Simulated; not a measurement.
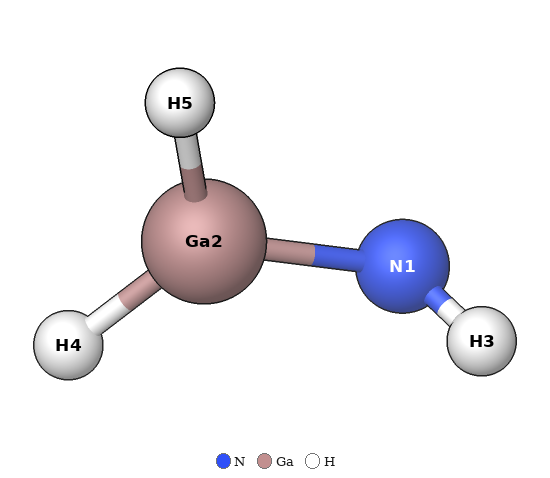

The atoms are numbered. The species is neutral and a spin doublet. Computed geometry: PBE0-D4/def2-TZVP optimisation. No frequency run is at hand to confirm it as a minimum.

Estimate the angles Ga2–N1–H3, N1–Ga2–H4, H4–Ga2–H5.

| angle | degrees |
| --- | --- |
| Ga2–N1–H3 | 120.4 |
| N1–Ga2–H4 | 117.4 |
| H4–Ga2–H5 | 124.6 |

Timing: the PBE0-D4/def2-TZVP relaxation behind this (5 atoms in its input) took 26 s on 2 threads of Arm Neoverse V1. The host was shared, so the time is rough. The program was a development build.
